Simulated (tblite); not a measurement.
**C3H4Cl (SMILES C/[C]=C/Cl): GFN1-xTB**

Aim: the electronic atomisation energy of C3H4Cl at GFN1-xTB, from 4 runs. 

The results are computed with tblite 0.8.0.

18 further runs of the same task are left out: 18 set aside as unsound or not needed.

## 1. The molecule

C3H4Cl has 8 atoms, charge 0, and is taken as a doublet. SMILES: `C/[C]=C/Cl`. The shape was relaxed beforehand at GFN1-xTB.

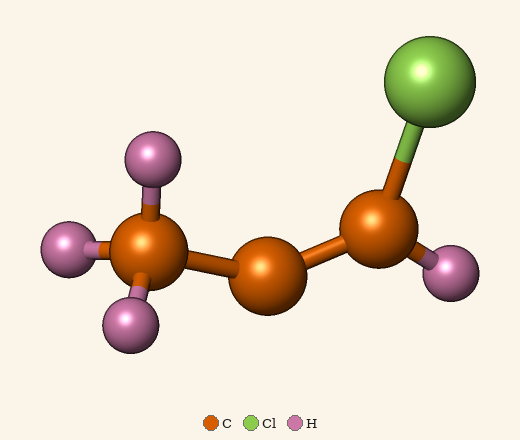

The structure, seen from a chosen angle (carbon orange, chlorine green, hydrogen pink).

## 2. The harmonic vibrations at GFN1-xTB

The input, start.xyz:

```xyz
8

C      0.054505     1.171571    -0.153759
C     -0.364102    -0.078656     0.478582
C     -0.234914    -1.361228     0.401404
Cl     0.757358    -2.156521    -0.828283
H      0.609227     1.792208     0.552564
H     -0.813508     1.736536    -0.498949
H      0.699614     0.966152    -1.016453
H     -0.708201    -2.070061     1.064895
```

The input, xtb_job.py:

```python
import json
import numpy as np
from tblite.interface import Calculator
from tblite.interface import symbols_to_numbers
from ase.data import atomic_masses

symbols = list(map(str, np.loadtxt("start.xyz", skiprows=2, usecols=0, dtype=str, ndmin=1)))
numbers = np.array(symbols_to_numbers(symbols))
positions = np.loadtxt("start.xyz", skiprows=2, usecols=(1, 2, 3), ndmin=2) / 0.52917721

calculator = Calculator("GFN1-xTB", numbers, positions, charge=0, uhf=1)
calculator.set("verbosity", 0)
calculator.set("accuracy", 0.01)
calculator.add("spin-polarization", 1.0)
result = calculator.singlepoint()
h = 0.005  # bohr
n = positions.size
H, D = np.zeros((n, n)), np.zeros((n, 3))
for a in range(n):
    g, d = [], []
    for sign in (1, -1):
        x = positions.ravel().copy()
        x[a] += sign * h
        calculator.update(x.reshape(-1, 3))
        y = calculator.singlepoint()
        g.append(y.get('gradient').ravel())
        d.append(y.get('dipole'))
    H[a], D[a] = (g[0] - g[1]) / (2 * h), (d[0] - d[1]) / (2 * h)
mass = np.repeat(atomic_masses[numbers], 3)
H = (H + H.T) / 2 / np.sqrt(np.outer(mass, mass))
# project out translations and rotations
com = positions - atomic_masses[numbers] @ positions / atomic_masses[numbers].sum()
T = [np.tile(v, len(numbers)) for v in np.eye(3)] + [np.cross(com, v).ravel() for v in np.eye(3)]
U, sv, _ = np.linalg.svd((np.array(T) * np.sqrt(mass)).T)
Q = U[:, (sv > 1e-3 * sv.max()).sum():]
w, V = np.linalg.eigh(Q.T @ H @ Q)
freq = np.sign(w) * np.sqrt(np.abs(w)) * 5140.487
inten = (((Q @ V).T / np.sqrt(mass)) @ D) ** 2
inten = inten.sum(axis=1) * 974.88
print(f"E = {result.get('energy'):.8f} Eh, max gradient {np.abs(result.get('gradient')).max():.2e} Eh/bohr")
print("mode   frequency/cm^-1   IR/(km/mol)")
for i, (v, s) in enumerate(zip(freq, inten), 1):
    print(f"{i:4d} {v:14.2f} {s:14.3f}")
zpe = freq[freq > 0].sum() / 2 / 219474.63
print(f"imaginary modes: {(freq < -10).sum()}, zero-point energy {zpe:.6f} Eh = {zpe * 27.211386:.4f} eV")
out = {k: np.asarray(result.get(k)).tolist() for k in ("energy", "gradient", "charges", "dipole", "orbital-energies", "orbital-occupations")}
out.update(symbols=symbols, positions=(positions * 0.529177210903).tolist(), frequencies=freq.tolist(), intensities=inten.tolist(), zpe=zpe)
json.dump(out, open("results.json", "w"))
```

Started as:

```sh
$ python xtb_job.py
```

Output:

```text
E = -12.64197724 Eh, max gradient 2.21e-05 Eh/bohr
mode   frequency/cm^-1   IR/(km/mol)
   1          69.04          0.108
   2         126.42          4.608
   3         317.19          8.748
   4         468.68          3.497
   5         669.24         56.844
   6         734.60         17.577
   7         958.39         45.699
   8        1016.00         10.115
   9        1021.31          6.811
  10        1177.60         18.347
  11        1356.96         25.848
  12        1427.18         13.608
  13        1443.97         13.121
  14        1779.25         27.840
  15        2966.24          3.668
  16        3034.39          8.431
  17        3054.44          7.447
  18        3120.21          7.081
imaginary modes: 0, zero-point energy 0.056364 Eh = 1.5338 eV
```

Wall time 0.55 s (1 thread of Intel Xeon at 2.70GHz, shared host).

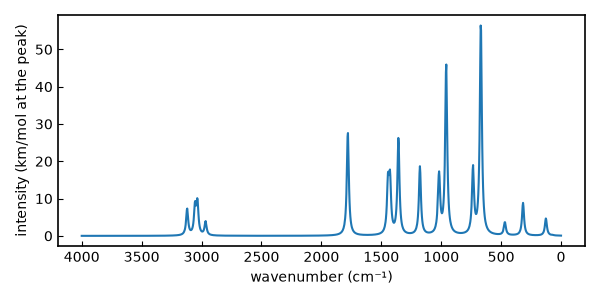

Harmonic infrared spectrum, unscaled, lines broadened by 10 cm⁻¹.

## 3. The C atom: the energy at GFN1-xTB

The input, calc.py:

```python
import json
import numpy as np
from ase import Atoms
from tblite.ase import TBLite
from ase.units import kcal, mol as mol_
from ase.units import Debye

molecule = Atoms(
    symbols=["C"],
    positions=[
        [0.000000, 0.000000, 0.000000],
    ],
)
start = molecule.get_positions()

molecule.calc = TBLite(
    method="GFN1-xTB",
    multiplicity=3,
    accuracy=0.1,
    spin_polarization=1.0,
    verbosity=0,
)
print(f"Energy: {molecule.get_potential_energy() / (kcal / mol_):.6f} kcal/mol")
print(f"Dipole: {np.linalg.norm(molecule.get_dipole_moment()) / Debye:.4f} D")
for a, q in zip(molecule, molecule.get_charges()):
    print(f"{a.symbol}{a.index + 1} {q:+.4f}")
json.dump(dict(energy=molecule.get_potential_energy(), forces=molecule.get_forces().tolist(), dipole=molecule.get_dipole_moment().tolist(), charges=molecule.get_charges().tolist(),
               symbols=molecule.get_chemical_symbols(), start=start.tolist(), final=molecule.positions.tolist()), open("results.json", "w"))
```

Started as:

```sh
$ python calc.py
```

Output:

```text
Energy: -1119.898468 kcal/mol
Dipole: 0.0000 D
C1 -0.0000
```

Wall time 0.37 s (1 thread of Intel Xeon at 2.70GHz, shared host).

## 4. The Cl atom: a single-point energy at GFN1-xTB

The input, xtb_job.py:

```python
# GFN1-xTB single point
import json
import numpy as np
from tblite.interface import Calculator

symbols = ["Cl"]
numbers = np.array([17])
positions = np.array([  # bohr
    [0.000000, 0.000000, 0.000000],
])

tb = Calculator("GFN1-xTB", numbers, positions, charge=0, uhf=1)
tb.set("verbosity", 0)
tb.set("accuracy", 0.1)
tb.add("spin-polarization", 1.0)
wfn = tb.singlepoint()

print(f"total energy: {wfn.get('energy') * 27.211386:.8f} eV")
eps = np.atleast_2d(wfn.get("orbital-energies")) * 27.211386
occ = np.atleast_2d(wfn.get("orbital-occupations"))
filled = occ.sum(axis=0) if eps.shape[0] == 1 else occ[0]
homo = np.nonzero(filled > 0.5)[0].max()
print(f"HOMO {eps[0, homo]:.4f} eV")
if homo + 1 < eps.shape[1]:
    print(f"LUMO {eps[0, homo + 1]:.4f} eV, gap {eps[0, homo + 1] - eps[0, homo]:.4f} eV")
mu = wfn.get("dipole") * 2.541746
print(f"dipole: {np.linalg.norm(mu):.4f} D, components " + " ".join(f"{c:.4f}" for c in mu))
q = wfn.get("charges")
print("Charges:", " ".join(f"{s}{i + 1}={c:+.4f}" for i, (s, c) in enumerate(zip(symbols, q))))
out = {k: np.asarray(wfn.get(k)).tolist() for k in ("energy", "gradient", "charges", "dipole", "orbital-energies", "orbital-occupations")}
out.update(symbols=symbols, positions=(positions * 0.529177210903).tolist())
json.dump(out, open("results.json", "w"))
```

Started as:

```sh
$ python xtb_job.py
```

Output:

```text
total energy: -113.59063677 eV
HOMO -13.3205 eV
LUMO -1.5346 eV, gap 11.7858 eV
dipole: 0.0000 D, components 0.0000 0.0000 0.0000
Charges: Cl1=+0.0000
```

It took 0.17 s on 1 thread of Intel Xeon at 2.70GHz, shared host.

## 5. The H atom: the energy at GFN1-xTB

The input, calc.py:

```python
"""GFN1-xTB single point"""
import json
import numpy as np
from tblite.interface import Calculator

symbols = ["H"]
numbers = np.array([1])
positions = np.array([
    [0.000000, 0.000000, 0.000000],
]) / 0.52917721

xtb = Calculator("GFN1-xTB", numbers, positions, charge=0, uhf=1)
xtb.set("accuracy", 0.1)
xtb.add("spin-polarization", 1.0)
result = xtb.singlepoint()

print(f"E(total): {result.get('energy') * 2625.4996:.8f} kJ/mol")
eps = np.atleast_2d(result.get("orbital-energies")) * 27.211386
occ = np.atleast_2d(result.get("orbital-occupations"))
filled = occ.sum(axis=0) if eps.shape[0] == 1 else occ[0]
homo = np.nonzero(filled > 0.5)[0].max()
print(f"HOMO {eps[0, homo]:.4f} eV")
if homo + 1 < eps.shape[1]:
    print(f"LUMO {eps[0, homo + 1]:.4f} eV, gap {eps[0, homo + 1] - eps[0, homo]:.4f} eV")
mu = result.get("dipole") * 2.541746
print(f"Dipole moment: {np.linalg.norm(mu):.4f} D, components " + " ".join(f"{c:.4f}" for c in mu))
q = result.get("charges")
print("Charges:", " ".join(f"{s}{i + 1}={c:+.4f}" for i, (s, c) in enumerate(zip(symbols, q))))
out = {k: np.asarray(result.get(k)).tolist() for k in ("energy", "gradient", "charges", "dipole", "orbital-energies", "orbital-occupations")}
out.update(symbols=symbols, positions=(positions * 0.529177210903).tolist())
json.dump(out, open("results.json", "w"))
```

Run the same way, it converges to -0.43724 Eh (log not shown).

## 6. What came out

At GFN1-xTB:

```
                                       quantity         value
                         molecule: total energy  -12.64198 Eh
                        molecule: dipole moment        1.56 D
molecule: HOMO energy (as the program lists it)     -10.57 eV
molecule: LUMO energy (as the program lists it)      -6.65 eV
             molecule: largest force on an atom    0.001 eV/Å
           molecule: lowest harmonic wavenumber       69 cm⁻¹
          molecule: highest harmonic wavenumber     3120 cm⁻¹
                    molecule: zero-point energy  148.0 kJ/mol
                           C atom: total energy   -1.78467 Eh
                          C atom: dipole moment        0.00 D
               C atom: largest force on an atom    0.000 eV/Å
                          Cl atom: total energy   -4.17438 Eh
                         Cl atom: dipole moment        0.00 D
 Cl atom: HOMO energy (as the program lists it)     -13.32 eV
 Cl atom: LUMO energy (as the program lists it)      -1.53 eV
              Cl atom: largest force on an atom    0.000 eV/Å
                           H atom: total energy   -0.43724 Eh
                          H atom: dipole moment        0.00 D
  H atom: HOMO energy (as the program lists it)     -12.87 eV
               H atom: largest force on an atom    0.000 eV/Å
                  electronic atomisation energy     37.133 eV
```

In words: Taking the molecule apart into free atoms costs 37.13 eV (856 kcal/mol), before zero-point energy and without spin-orbit coupling. Tight-binding and semi-empirical models aren't fitted to free atoms, so this value can be far from the true one. All 18 modes (molecule) are real, so the shape is a minimum at this level. Mulliken charges (molecule) run from -0.14 on Cl4 to +0.06 on C3.
